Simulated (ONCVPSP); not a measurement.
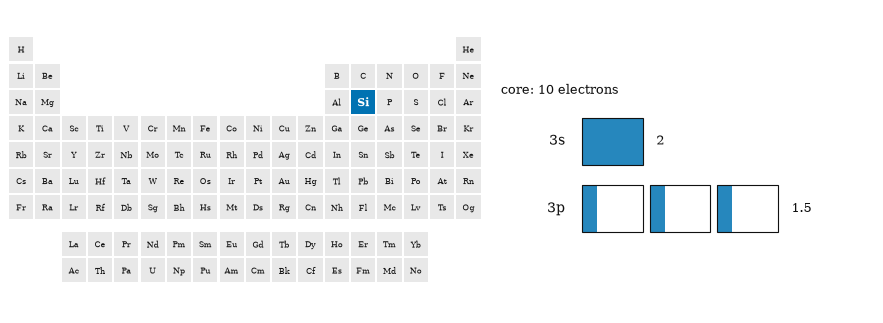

Figure 1. Left, the place of silicon in the periodic table; right, the valence shells of the reference configuration: a box for each of the 2l + 1 orbitals, shaded by the share of the shell that is filled, with the electron count at the right.

Pseudopotential generation for Si

System: silicon (Si, Z = 14), core [Ne], reference valence 3s2 3p1.5 (an ion of charge +0.5), valence charge 4.
Method: ONCV potential, PBEsol, non-relativistic, made with ONCVPSP 4.0.1.

**The input**
```
# ATOM AND REFERENCE CONFIGURATION
# atsym  z   nc   nv     iexc    psfile
  Si 14.00    3    2  -116133      upf
#
#   n    l    f
    1    0    2.00
    2    0    2.00
    2    1    6.00
    3    0    2.00
    3    1    1.50
#
# PSEUDOPOTENTIAL AND OPTIMIZATION
# lmax
    2
#
#   l,   rc,      ep,       ncon, nbas, qcut
    0    1.50    0.00    4    7    5.50
    1    2.05    0.00    5    9    3.80
    2    2.20    0.12    3    6    4.90
#
# LOCAL POTENTIAL
# lloc, lpopt,  rc(5),   dvloc0
    4    5    1.10    1.00
#
# VANDERBILT-KLEINMAN-BYLANDER PROJECTORs
# l, nproj, debl
    0    2    1.30
    1    2    3.10
    2    1    3.30
#
# MODEL CORE CHARGE
# icmod, fcfact, rcfact
    0    0.00    0.00
#
# LOG DERIVATIVE ANALYSIS
# epsh1, epsh2, depsh
   -2.00    5.00    0.02
#
# OUTPUT GRID
# rlmax, drl
    6.00    0.01
#
# TEST CONFIGURATIONS
# ncnf
    4
# nvcnf
#   n    l    f
    2
    3    0    2.00
    3    1    2.00
#
    2
    3    0    2.00
    3    1    1.00
#
    2
    3    0    2.00
    3    1    0.00
#
    2
    3    0    1.00
    3    1    0.00
#
```

The log's header says scalar-relativistic, as this program prints it for non-relativistic runs too.

Launched with:
```bash
oncvpspnr.x < Si.dat > Si.out
```

**Log (extracts)**
```
ONCVPSP  (Optimized Norm-Conservinng Vanderbilt PSeudopotential)
scalar-relativistic version 4.0.1

#   n    l    f        energy (Ha)
    1    0    2.00    -6.5490799E+01
    2    0    2.00    -5.2515221E+00
    2    1    6.00    -3.6708939E+00
    3    0    2.00    -5.3782348E-01
    3    1    1.50    -2.8148797E-01

Reference configufation results
  iterations    25
  all-electron total energy (Ha)   -2.88560053D+02

Begin loop to  construct optimized pseudo wave functions
and semi-local pseudopoentials for all angular momenta

   Wellstate for l =  0  n =  4
     eigenvalue =   0.7622
     asymptotic potential =   1.2622
     half-point radius =  3.2056

Calculating optimized projector #   1

 for l=   0

    Fraction of norm inside rc  0.221816
    Optimizing pswf for qcut=   5.49 a_B^-1,  ecut=  15.05 Ha
    Residual kinetic energy error=  1.75D-04 Ha

    Energy error per electron        Cutoff
         Ha          eV             Ha
         0.01000     0.27211        5.08
         0.00100     0.02721        7.66
         0.00010     0.00272       27.35
         0.00001     0.00027       54.68

Calculating optimized projector #   2

 for l=   0

    Fraction of norm inside rc  0.150396
    Optimizing pswf for qcut=   5.49 a_B^-1,  ecut=  15.05 Ha
    Residual kinetic energy error=  8.63D-04 Ha

    Energy error per electron        Cutoff
         Ha          eV             Ha
         0.01000     0.27211        8.85
         0.00100     0.02721       14.60
         0.00010     0.00272       59.98
         0.00001     0.00027       78.13

   Wellstate for l =  1  n =  5
     eigenvalue =   2.8185
     asymptotic potential =   3.3185
     half-point radius =  3.3488

Calculating optimized projector #   1

 for l=   1

    Fraction of norm inside rc  0.339743
    Optimizing pswf for qcut=   3.80 a_B^-1,  ecut=   7.20 Ha
    Residual kinetic energy error=  1.64D-04 Ha

    Energy error per electron        Cutoff
         Ha          eV             Ha
         0.01000     0.27211        2.16
         0.00100     0.02721        3.29
         0.00010     0.00272        8.56
         0.00001     0.00027       46.40

Calculating optimized projector #   2

 for l=   1

    Fraction of norm inside rc  0.164763
    Optimizing pswf for qcut=   3.80 a_B^-1,  ecut=   7.20 Ha
    Residual kinetic energy error=  9.41D-03 Ha

    Energy error per electron        Cutoff
         Ha          eV             Ha
         0.01000     0.27211        6.27
         0.00100     0.02721       10.81
         0.00010     0.00272       32.61
         0.00001     0.00027       56.83

   Wellstate for l =  2  n =  3
     eigenvalue =   0.1200
     asymptotic potential =   0.6200
     half-point radius =  4.2449

Calculating optimized projector #   1

 for l=   2

    Fraction of norm inside rc  0.311959
    Optimizing pswf for qcut=   4.90 a_B^-1,  ecut=  12.00 Ha
    Residual kinetic energy error=  4.56D-05 Ha

    Energy error per electron        Cutoff
         Ha          eV             Ha
         0.01000     0.27211        5.90
         0.00100     0.02721        8.76
         0.00010     0.00272       11.26
         0.00001     0.00027       25.62

Construct Vanderbilt / Kleinmman-Bylander projectors

B matrix Hermiticity error, ll=   0
   1   2   -1.7373E-08

  Orthonormal projector coefficients -7.6771E+00  3.0130E+00

B matrix Hermiticity error, ll=   1
   1   2   -3.8170E-08

  Orthonormal projector coefficients  3.1728E+00  4.4617E-01

Pseudoatom total energy   -3.622100

Diagnostic tests using Vanderbilt-Kleinman-Bylander pseudopotentials
  1 or more projectors used as specified by nproj input data

   l    rcore       rmatch      e in        delta e   norm test  slope test

   0   1.5039994   1.5496640  -0.5378235  -0.0000000   1.0000000   1.0000001
run_diag: lschvkbbe ERROR   2   1   0  60  7.62176521E-01  6.35958868E-01
   0   1.5039994   1.5496640   0.7621765  -0.1262177   0.0659777   0.0789467

   1   2.0527811   2.1151080  -0.2814880   0.0000000   1.0000000   1.0000002
   1   2.0527811   2.1151080   2.8185120   0.0000001   1.0000000   1.0000000

   2   2.2055577   2.2725232   0.1200000  -0.0000423   1.0000039   1.0000039

 Testing for bound ghosts
   n   l    E NL Schr. Eq   E Basis Diag.   E Cutoff

       0                       -4.340104     82.15  WARNING - GHOST(-)
   1   0       -0.537823       -0.519875     82.15

   2   1       -0.281488       -0.275031     93.37

 Testing for highly-localized positive-energy ghosts
       l    <radius>/rc     E Basis Diag.   E Cutoff

Test configuration 0

   n   l     f        eae           eps        diff
   1   0  2.0000  -65.49079890
   2   0  2.0000   -5.25152211
   2   1  6.0000   -3.67089395
   3   0  2.0000   -0.53782348   -0.53782349   -1.62D-08
   3   1  1.5000   -0.28148797   -0.28148797    0.00D+00

    Total energies and differences
      AE_ref= -2.88560053D+02  AE_tst= -2.88560053D+02  dif=  0.00D+00
      PS_ref= -3.62209978D+00  PS_tst= -3.62209978D+00  dif=  3.55D-15
      PSP excitation error= -3.55D-15

Test configuration 1

   n   l     f        eae           eps        diff
   1   0  2.0000  -65.32565120
   2   0  2.0000   -5.08881220
   2   1  6.0000   -3.50796607
   3   0  2.0000   -0.39410667   -0.39413104   -2.44D-05
   3   1  2.0000   -0.14943159   -0.14941821    1.34D-05

    Total energies and differences
      AE_ref= -2.88560053D+02  AE_tst= -2.88667127D+02  dif= -1.07D-01
      PS_ref= -3.62209978D+00  PS_tst= -3.72917018D+00  dif= -1.07D-01
      PSP excitation error= -3.10D-06

Test configuration 2

   n   l     f        eae           eps        diff
   1   0  2.0000  -65.68128127
   2   0  2.0000   -5.43767533
   2   1  6.0000   -3.85739894
   3   0  2.0000   -0.69594101   -0.69585582    8.52D-05
   3   1  1.0000   -0.42769116   -0.42767955    1.16D-05

    Total energies and differences
      AE_ref= -2.88560053D+02  AE_tst= -2.88383289D+02  dif=  1.77D-01
      PS_ref= -3.62209978D+00  PS_tst= -3.44533645D+00  dif=  1.77D-01
      PSP excitation error=  9.97D-07

Test configuration 3

   n   l     f        eae           eps        diff
   1   0  2.0000  -66.13012225
   2   0  2.0000   -5.87115957
   2   1  6.0000   -4.29204759
   3   0  2.0000   -1.04480700   -1.04413107    6.76D-04

    Total energies and differences
      AE_ref= -2.88560053D+02  AE_tst= -2.87796188D+02  dif=  7.64D-01
      PS_ref= -3.62209978D+00  PS_tst= -2.85834914D+00  dif=  7.64D-01
      PSP excitation error=  1.14D-04

Test configuration 4

   n   l     f        eae           eps        diff
   1   0  2.0000  -66.70759590
   2   0  2.0000   -6.42380588
   2   1  6.0000   -4.84570583
   3   0  1.0000   -1.44332278   -1.43859221    4.73D-03

    Total energies and differences
      AE_ref= -2.88560053D+02  AE_tst= -2.86552971D+02  dif=  2.01D+00
      PS_ref= -3.62209978D+00  PS_tst= -1.61728958D+00  dif=  2.00D+00
      PSP excitation error=  2.27D-03
```

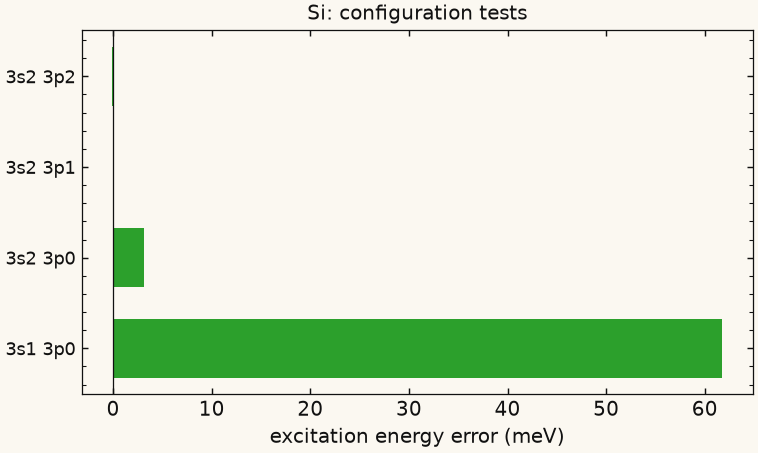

Figure 2. Errors, all-electron minus pseudo, of the energies of valence configurations relative to the unpolarised reference 3s2 3p1.5.

- Worst configuration: 3s1 3p0 (charge +3): the error is +62 meV on an all-electron energy of +54.62 eV relative to the reference, or 0.11 %.
- Errors in meV: 3s2 3p2: -0.1; 3s2 3p1: 0.0; 3s2 3p0: +3.1; 3s1 3p0: +62.
- Configurations within 10 meV and within 50 meV: 3 and 3 of 4. The potential isn't sound: its ghost test gives GHOST(-) flagged for s at -118.1 eV; no localised positive-energy state flagged.

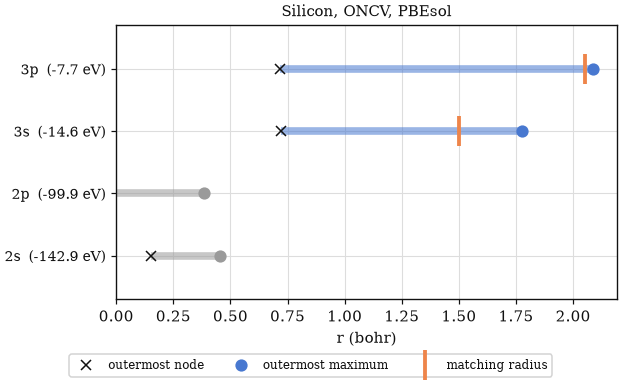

Figure 3. Outer shells of the all-electron reference atom: each bar runs from the outermost node (or the nucleus) to the outermost maximum of u(r); the tick is the radius chosen for the pseudo-wave. Shells without a tick have no pseudo-wave of their own. Levels, nodes and maxima are from ld1.x, non-relativistic.

- Radii against the shells: 3s: 1.50 bohr, between node and maximum; 3p: 2.05 bohr, between node and maximum.

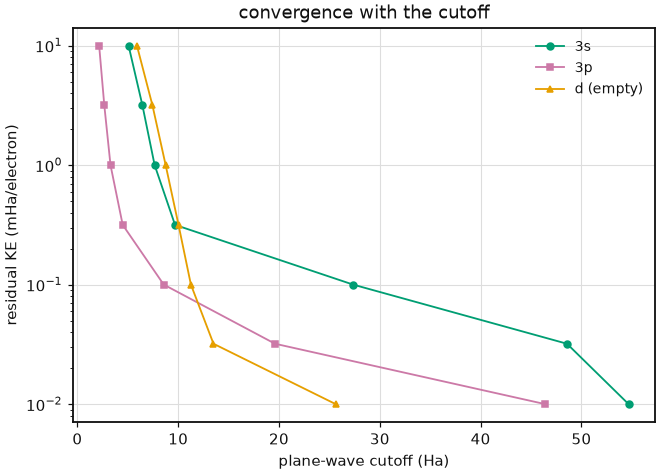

Figure 4. Residual kinetic energy of the pseudo-waves (the first of each channel, and further valence shells) beyond the plane-wave cutoff, as the generator prints it.

- Cutoffs for the occupied states: 7.7 Ha for 1 mHa and 27 Ha for 0.1 mHa per electron. The first is set by 3s.
- Cutoffs for 1 mHa per electron: d (empty): 8.8 Ha; 3s: 7.7 Ha; 3p: 3.3 Ha.

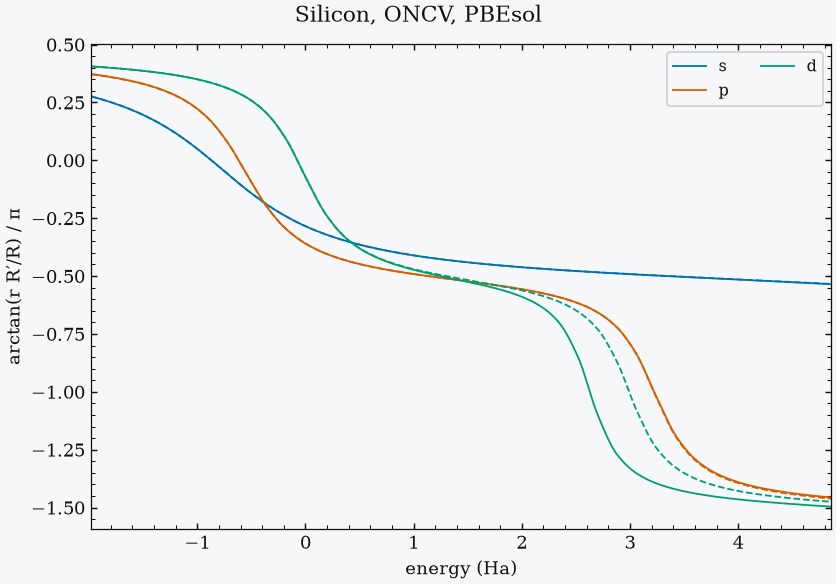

Figure 5. Unwrapped phase arctan(r R′/R) in units of π against energy, all-electron (solid) and pseudo (dashed); the pseudo phase is matched to the all-electron one at the reference energy. Here R(r) is the radial function. Not drawn: f: not judged.

- Range over which the phases agree within 0.05 rad: s: over the whole range drawn; p: over the whole range drawn; d: up to about 1.8 Ha.
- Poles, where the radial function vanishes at the test radius: s: all-electron at 3.3 Ha, pseudo at 3.4 Ha; p: all-electron at 1.1 Ha, pseudo at 1.1 Ha; d: all-electron at 1.2 Ha, pseudo at 1.3 Ha.

**Results in brief**

- outcome: generated, with a ghost state
- cutoffs needed: 7.7 Ha and 27 Ha (the cutoffs at which the residual kinetic energy of the hardest occupied pseudo-wave falls to 1 and 0.1 mHa per electron)
- ghost test: GHOST(-) flagged for s at -118.1 eV; no localised positive-energy state flagged
- largest excitation error: +62 meV (all-electron minus pseudo) for 3s1 3p0, out of 4 test configurations
- range over which the phases arctan(r R′/R) at the test radius agree within 0.05 rad (a looser test near the poles than one of phase shifts): s: over the whole range computed; p: over the whole range computed; d: up to about 1.8 Ha; f: not judged, local potential alone
- hardware: 1 CPU thread, shared host
- wall time: 2 s

**Notes**

The potential has a bound ghost state, so it can't be used as it stands.
